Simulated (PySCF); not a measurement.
# CH6F2Si2 (SMILES C[SiH](F)[SiH2]F) at B2PLYP/def2-SVP

What is the energy change on altering one bond length of CH6F2Si2 at B2PLYP/def2-SVP? 

The calculation is run with PySCF 2.14.0.

2 further runs of the same task are left out: 2 set aside as unsound or not needed.

### 1 Starting point

CH6F2Si2 has 11 atoms, charge 0, and is taken as a singlet. SMILES: `C[SiH](F)[SiH2]F`. The shape is that of a PBE0-D4/def2-TZVP optimisation. This is one conformer, not always the lowest.

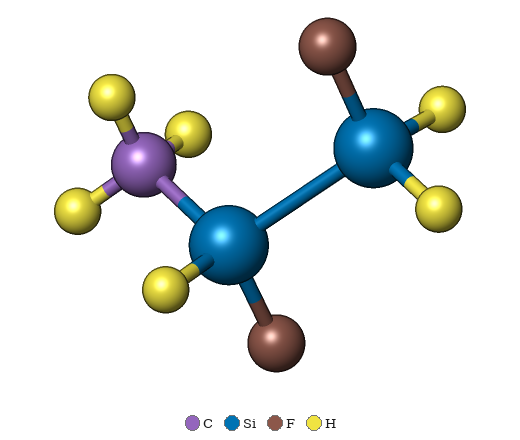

The structure, seen from a chosen angle (carbon purple, silicon blue, fluorine brown, hydrogen yellow).

### 2 A single-point energy at B2PLYP/def2-SVP

Input file start.xyz:

```xyz
11
CH6F2Si2
C     -1.172300    -0.839300     0.962300
Si     0.466800     0.003600     0.729000
F      1.654500    -1.044300     1.022200
Si     0.760000     0.771600    -1.478500
F     -0.457100     1.771400    -1.814600
H     -1.281100    -1.689700     0.285600
H     -1.285000    -1.195600     1.988900
H     -1.982400    -0.134000     0.754700
H      0.620900     1.121300     1.699400
H      2.029400     1.521500    -1.666500
H      0.711500    -0.343500    -2.462100
```

Input file run.py:

```python
# C[SiH](F)[SiH2]F
from pyscf import gto, dft, mp

mol = gto.M(
    atom='start.xyz',
    verbose=3,
    spin=0,
    basis='def2-svp',
    max_memory=1860,
)

mf = dft.RKS(mol, xc='0.53*HF + 0.47*B88, 0.73*LYP')
mf.grids.level = 5
mf.conv_tol = 1e-10
mf.kernel()
if not mf.converged:
    mf = mf.newton().run(mf.mo_coeff, mf.mo_occ)

pt = mp.MP2(mf, frozen=13).run()
etot = mf.e_tot + 0.27 * pt.e_corr
print('PT2 part  %.8f' % (0.27 * pt.e_corr))
print('E(%s) = %.9f' % ('B2PLYP', etot))
```

The run is started by

```sh
OMP_NUM_THREADS=1 python run.py
```

What it wrote:

```text
converged SCF energy = -819.443603081236
E(RMP2) = -820.296328585745  E_corr = -0.852725504508411
E(SCS-RMP2) = -820.289222774275  E_corr = -0.845619693039099
PT2 part  -0.23023589
E(B2PLYP) = -819.673838967
```

Wall time 31 s (1 thread of Intel Xeon Platinum 8259CL at 2.50GHz (Skylake/Cascade Lake), shared host); peak memory 0.58 GiB.

### 3 The distorted shape

Input file calc.py:

```python
from pyscf import gto, dft, mp

system = gto.M(
    atom='''
C       -2.187795      -1.439205       1.112696
Si      -0.548695      -0.596305       0.879396
F        0.639005      -1.644205       1.172596
Si      -0.255495       0.171695      -1.328104
F       -1.472595       1.171495      -1.664204
H       -2.296595      -2.289605       0.435996
H       -2.300495      -1.795505       2.139296
H       -2.997895      -0.733905       0.905096
H       -0.394595       0.521395       1.849796
H        2.029400       1.521500      -1.666500
H       -0.303995      -0.943405      -2.311704
''',
    verbose=3,
    spin=0,
    max_memory=1860,
    basis='def2-svp',
)

myscf = dft.RKS(system)
myscf.xc = '0.53*HF + 0.47*B88, 0.73*LYP'
myscf.grids.level = 5
myscf.conv_tol = 1e-10
myscf.kernel()
if not myscf.converged:
    myscf = myscf.newton().run(myscf.mo_coeff, myscf.mo_occ)

pt = mp.MP2(myscf, frozen=13).run()
energy = myscf.e_tot + 0.27 * pt.e_corr
print('PT2 part  %.8f' % (0.27 * pt.e_corr))
print('E(%s) = %.9f' % ('B2PLYP', energy))
```

The run is started by

```sh
OMP_NUM_THREADS=1 python calc.py
```

What it wrote:

```text
converged SCF energy = -819.315334627373
E(RMP2) = -820.195139148021  E_corr = -0.879804520648138
E(SCS-RMP2) = -820.191313028836  E_corr = -0.875978401463692
PT2 part  -0.23754722
E(B2PLYP) = -819.552881848
```

It took 32 s on 1 thread of Intel Xeon Platinum 8259CL at 2.50GHz (Skylake/Cascade Lake), shared host; peak memory 0.59 GiB.

### 4 Outcome

At B2PLYP/def2-SVP, 13 core orbitals frozen:

| quantity | value |
| --- | --- |
| first shape: total energy | -819.67384 Eh |
| first shape: dipole moment (SCF part) | 0.92 D |
| first shape: HOMO energy (SCF part's orbitals) | -9.20 eV |
| first shape: LUMO energy (SCF part's orbitals) | 0.66 eV |
| first shape: HOMO–LUMO gap (SCF part's orbitals) | 9.86 eV |
| distorted shape: total energy | -819.55288 Eh |
| distorted shape: dipole moment (SCF part) | 3.32 D |
| distorted shape: HOMO energy (SCF part's orbitals) | -7.79 eV |
| distorted shape: LUMO energy (SCF part's orbitals) | -1.62 eV |
| distorted shape: HOMO–LUMO gap (SCF part's orbitals) | 6.18 eV |
| energy change with the Si4–H10 bond stretched from 1.486 to 2.675 Å | 3.291 eV |

With the Si4–H10 bond stretched from 1.486 to 2.675 Å the energy rises by 3.29 eV (318 kJ/mol). The first shape isn't relaxed at this level, so the change isn't measured from a minimum. A restricted reference can't describe the breaking bond well at this length. Mulliken charges (first shape) run from -0.40 on F5 to +0.67 on Si2.
